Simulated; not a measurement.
# How strongly the parts of twisted fluorographene monolayer on bilayer, 38.21° (84 atoms) bind: runs compared

Aim: the interaction energy between the two parts of twisted fluorographene monolayer on bilayer, 38.21° (84 atoms) and its distance dependence.

Computed with an electronic-structure code: Kohn-Sham DFT, PBE+D3(BJ), PAW (set soft_2), plane waves.

## 1. The cell as built

The cell holds 84 atoms: 42 C and 42 F. Its edges and angles: a = 6.879 Å, b = 6.879 Å, c = 31.440 Å, α = 90.0°, β = 90.0°, γ = 120.0°. It derives from CF (fluorographene). Fluorographene (a = 2.6 Å) under fluorographene (a = 2.6 Å), monolayer on bilayer, commensurate cell of 7 unit cells a layer, twist 38.21 deg; facing planes 2.85, 2.87 Å apart; 16 Å of vacuum; layers as built, displaced by a Gaussian of 0.01 Å. Regions: layer 1, 28 atoms (14 C and 14 F); layer 2, 28 atoms (14 C and 14 F); layer 3, 28 atoms (14 C and 14 F). Vacuum lies along c.

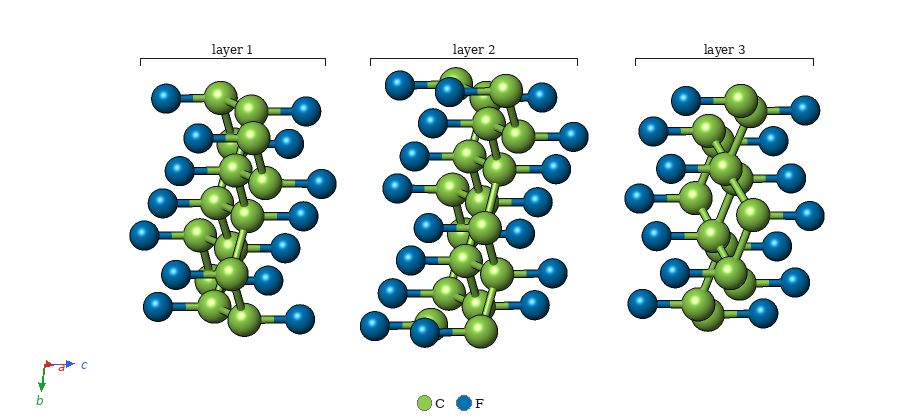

The cell as built. Some periodic images of atoms are drawn too.

Limits known from the start: The cell is under 6 Å thick along two periodic directions, so every atom has periodic images of itself close by, which move with it and show among its neighbours and in g(r).

## 2. The reference run

The reference is a single point at the end of the relaxation.

The parts (lower: layer 1 and layer 2 and upper: layer 3) keep their atoms where they stand in it, and shifted cells move the upper part rigidly.

Its input, with most atom lines left out:

```yaml
crystal:
  lattice:
    - [6.879, 0.0, 0.0]
    - [-3.4395, 5.95739, 0.0]
    - [0.0, 0.0, 31.44]
  atoms:
    - { symbol: C, position: [0.1898, 0.23762, 0.31595] }
    - { symbol: C, position: [0.23735, 0.0471, 0.30027] }
    - { symbol: F, position: [0.19005, 0.23782, 0.35956] }
    - { symbol: F, position: [0.23755, 0.04735, 0.25665] }
    - { symbol: C, position: [0.33265, 0.66617, 0.31593] }
    - { symbol: C, position: [0.38026, 0.47571, 0.30026] }
    - { symbol: F, position: [0.33279, 0.66627, 0.35954] }
    [... atom lines 8 to 84 left out ...]
kpoints:
  mp_grid: { grid: [3, 3, 1] }
hamiltonian:
  xc: pbe
  dispersion: d3bj
scf:
  occupations: { method: fermi_dirac, width: 0.025 }
output:
  forces: true
  populations: true
  dos:
    method: { smearing: { sigma: 0.15 } }
    de: 0.1
    projected:
      site_lists:
        C: [C]
        F: [F]
        layer_1: [0, 1, 2, 3, 4, 5, 6, 7, 8, 9, 10, 11, 12, 13, 14, 15, 16, 17, 18, 19, 20, 21, 22, 23, 24, 25, 26, 27]
        layer_2: [28, 29, 30, 31, 32, 33, 34, 35, 36, 37, 38, 39, 40, 41, 42, 43, 44, 45, 46, 47, 48, 49, 50, 51, 52, 53, 54, 55]
        layer_3: [56, 57, 58, 59, 60, 61, 62, 63, 64, 65, 66, 67, 68, 69, 70, 71, 72, 73, 74, 75, 76, 77, 78, 79, 80, 81, 82, 83]
  eigenvalues: true
  write_density: true
  write_potential: true
  volumetric_format: npy
  elf: true
```

```
free energy per atom   : -529.1606 eV/atom
r.m.s. force component : 0.0079 eV/Å
```

Filled and empty levels are parted by 3.05 eV on the run's k-points; the mesh holds the band edges only if they fold onto it, so the gap at this level can be narrower or closed, while semilocal functionals tend to narrow gaps against experiment.

## 3. The runs

Each row is one run, on 4 threads of Arm Neoverse V1, shared host. The free energy is the program's total, comparable only between runs with the same functional, potentials and atoms, or as a whole against its parts.

```csv
run,atoms,outcome,"ionic steps, all passes",free energy (eV),time,host memory (GiB)
Single point at the start,84,converged,-,-44449.060,89 s,6.6
Relaxation,84,converged,4,-44449.492,4.3 min,6.7
Single point at the relaxed geometry,84,converged,-,-44449.492,3 min,7.0
The lower part alone,56,converged,-,-29632.881,91 s,4.8
The upper part alone,28,converged,-,-14816.273,32 s,2.7
Upper part moved by +0.3 Å,84,converged,-,-44449.450,1.9 min,6.5
Upper part moved by -0.3 Å,84,converged,-,-44449.441,1.9 min,6.5
Upper part moved by +0.8 Å,84,converged,-,-44449.360,1.9 min,6.5
Upper part moved by +1.6 Å,84,converged,-,-44449.268,1.9 min,6.5
Upper part moved by +3 Å,84,converged,-,-44449.207,1.7 min,6.5
"Whole cell, LDA",84,converged,-,-43499.716,87 s,6.4
"Lower part, LDA",56,converged,-,-28999.765,46 s,4.4
"Upper part, LDA",28,converged,-,-14499.799,18 s,2.4
"Whole cell, revPBE+D3(BJ)",84,converged,-,-44558.649,84 s,6.6
"Lower part, revPBE+D3(BJ)",56,converged,-,-29705.650,47 s,4.6
"Upper part, revPBE+D3(BJ)",28,converged,-,-14852.654,17 s,2.5
```

In some runs the program notes that the exchange-correlation potential is rough where the density is thin.

## 4. Interaction energy

Whole cell less its two parts, each frozen at the geometry of the whole and solved in the same cell with the same functional, so that energy zeros cancel. The upper part is 'layer 3' and the lower part 'layer 1 and layer 2', so the cut is under the top layer, which needn't be the twisted interface. The nearest atoms of the two parts stand 2.83 Å apart. The face is 40.98 Å².

```
   functional  interaction energy (eV)  of it, the added dispersion term (eV)  per area (meV/Å²)  per area (J/m²)  per atom of the upper part (meV)
   PBE+D3(BJ)                   -0.338                                 -0.344               -8.3            -0.13                             -12.1
          LDA                   -0.152                                      -               -3.7            -0.06                              -5.4
revPBE+D3(BJ)                   -0.345                                 -0.479               -8.4            -0.14                             -12.3
```

## 5. Energy against separation

The upper part is moved rigidly along the normal from its place in the reference.

```
shift (Å)  energy change (eV)  per area (meV/Å²)  share of the binding lost (%)  gap (eV)
     -0.3               0.050               1.23                              -                3.04
     +0.0               0.000               0.00                              -                3.05
     +0.3               0.042               1.02                             12                3.06
     +0.8               0.132               3.23                             39                3.08
     +1.6               0.224               5.46                             66                3.09
     +3.0               0.285               6.95                             84                3.10
```

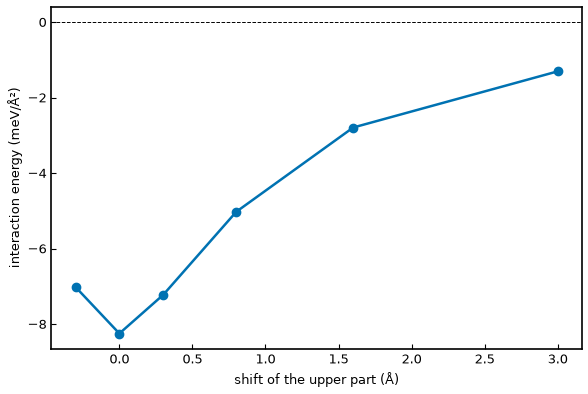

Interaction energy against the shift of the upper part; zero is the parts apart.

## 6. Levels of whole and parts

```
      cell  gap (eV)  vacuum level at the upper face, over the highest filled level, or over E_F where no gap is given (eV)  moment (μB)
     whole                3.05                                                                                                   7.69      no spin
lower part                3.10                                                                                                   7.69      no spin
upper part                3.21                                                                                                   7.69      no spin
```

## 7. Findings

The parts bind with 8.3 meV/Å² (0.338 eV for the cell) at the level PBE+D3(BJ). The added dispersion term contributes -0.344 eV, the functional itself 0.006 eV. At this one geometry the functionals range from -8.4 (revPBE+D3(BJ)) to -3.7 meV/Å² (LDA). The curvature over ±0.3 Å is 0.40×10²⁰ N/m³. At +3.0 Å, 84 % of the binding is lost; the shift also narrows the vacuum to the periodic image. On the run's k-points the gap of the whole, 3.05 eV, lies 0.042 eV under the smaller of the parts'.

Caveats: The parts are frozen, so the energy of their deformation isn't counted. No correction is made for dipoles across the vacuum, and the parts also feel their periodic images through it.

The DFT runs together took 25 min of wall time.

[Logs are printed without paths, hosts, clocks, repeated set-up lines and the standing remarks that a program may print on its own settings, such as how far it seeks lower states.]

[Hosts, paths, dates, database ids (printed as entryN), source tags and the programs' standing remarks are cut or masked in the printed files.]
